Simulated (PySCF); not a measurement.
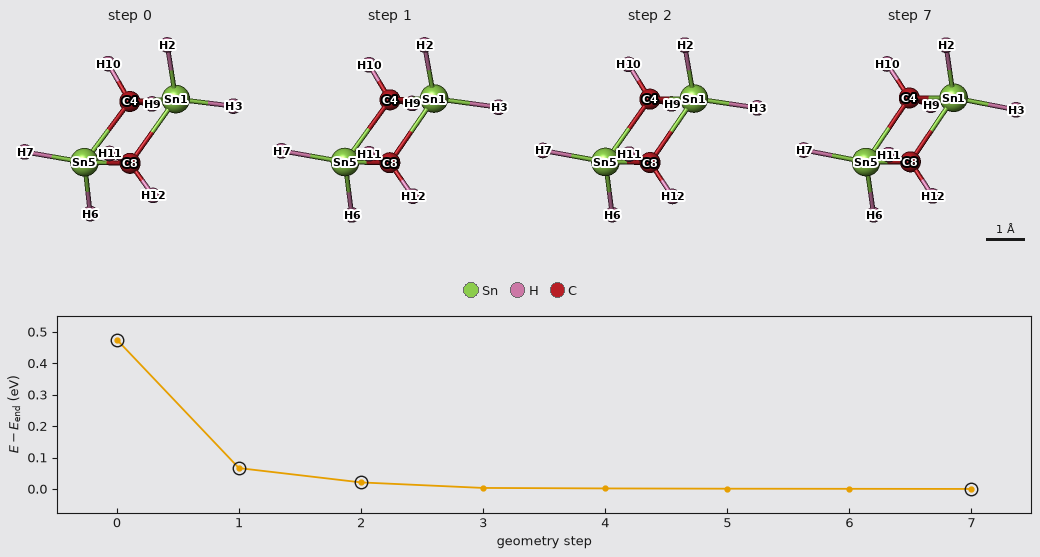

Frames of a relaxation of C2H8Sn2, marked on the history of the run. Style: ball-and-stick. Shown from a free direction.

The start comes from GFN2-xTB. Its atoms were then displaced at random by about 0.03 Å.

The calculation used PBE0-D3(BJ)/def2-SVP geometry optimisation, gas phase in PySCF. 

What happens along the run?

Answer. Over 7 geometry steps the energy falls by 0.475 eV. The atom that moves furthest after the best rigid fit is H3 (0.13 Å). By element the largest moves are H 0.13 Å, C 0.10 Å, Sn 0.09 Å. Near-neighbour distances that change, for instance: Sn1–H3 1.574 → 1.718 Å, Sn1–C4 2.273 → 2.183 Å, C4–H10 1.179 → 1.100 Å, Sn5–H7 1.639 → 1.718 Å. Among the angles between lasting bonds that change: Sn5–C4–H9 123.1° → 113.9°, H9–C4–H10 102.5° → 108.6°, H3–Sn1–C8 119.7° → 114.2°. From step 0 to 1: H3 moves most (0.15 Å), energy −0.409 eV. From step 1 to 2: H atoms move most (0.04 Å), energy −0.046 eV. From step 2 to 7: H3 moves most (0.06 Å), energy −0.021 eV.

Time and hardware: the PBE0-D3(BJ)/def2-SVP geometry optimisation behind this (12 atoms in its input) took 2.9 min of wall time on one thread of Intel Xeon at 2.5 GHz, with a peak memory of 0.47 GiB. The host was shared, so the time is rough.
